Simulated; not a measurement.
How methods differ on CH5B (BH2Me)

The species is CH5B (7 atoms), meant as a singlet with charge 0. SMILES: `[H]B([H])C`. Geometry: relaxed at GFN2-xTB.

```tsv
atom	x (Å)	y (Å)	z (Å)
B	0.4448	0.7811	0.0063
H	1.6149	0.7823	0.0090
H	-0.1297	1.7981	-0.0614
C	-0.3372	-0.5740	0.0397
H	-0.4056	-0.9294	-0.9911
H	-1.3583	-0.4963	0.4055
H	0.1709	-1.3619	0.5920
```

Each level gives the energy change with the B1–H2 bond stretched from 1.170 to 2.925 Å (eV). The values are calculated.

```
                       level                    kind  program  value (eV)  less FCI/STO-3G  CPU time (all runs)
   B3LYP/STO-3G (restricted)           global hybrid  unnamed        7.52            +2.03                1.7 s
    PBE0/STO-3G (restricted)           global hybrid  unnamed        7.83            +2.34                1.6 s
 wB97M-V/STO-3G (restricted)  range-separated hybrid  unnamed        8.16            +2.67                 27 s
  B2PLYP/STO-3G (restricted)           double hybrid  unnamed        7.36            +1.87                2.1 s
 RPA@PBE/STO-3G (restricted)                     RPA  unnamed        6.43            +0.94                2.4 s
CCSDT(Q)/STO-3G (restricted)   coupled cluster or CI  unnamed        5.50            +0.01               0.41 s
   CCSDT/STO-3G (restricted)   coupled cluster or CI  unnamed        5.50            +0.01               0.35 s
  CCSDTQ/STO-3G (restricted)   coupled cluster or CI  unnamed        5.49             0.00                6.3 s
                  FCI/STO-3G      exact in the basis  unnamed        5.49             0.00                 22 s
```

FCI/STO-3G is exact within its basis and frozen core, so for wave-function methods in that basis the difference is their error; functionals converge differently with the basis, so for them it is only a difference. The first shape isn't each level's own minimum. The values span 5.49 to 8.16 eV. All rows use very small basis sets, so none should be taken for the real molecule's value. In so small a basis fixed costs decide the times, and correlated methods can beat functionals. Times are those of the runs behind each value, whatever else they computed, on shared processors: orders of magnitude only.

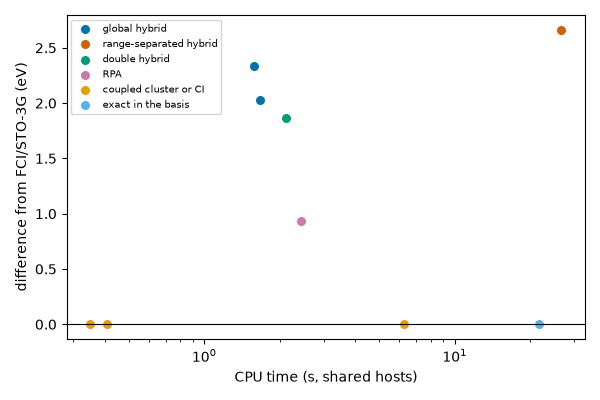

Difference from FCI/STO-3G against processor time, one point a level.

Time and hardware: 18 timed runs behind this (inputs of 7 atoms) took 0.16 to 14 s of wall time each (median 1.1 s), on one thread of Arm Neoverse V2. Launch command of the longest: `dft run input.yaml --threads 1 --pin off --max-ram 2610MiB --events-out events.jsonl --progress --plain --runs-dir runs`. The hosts were shared with other jobs. The program was a development build.
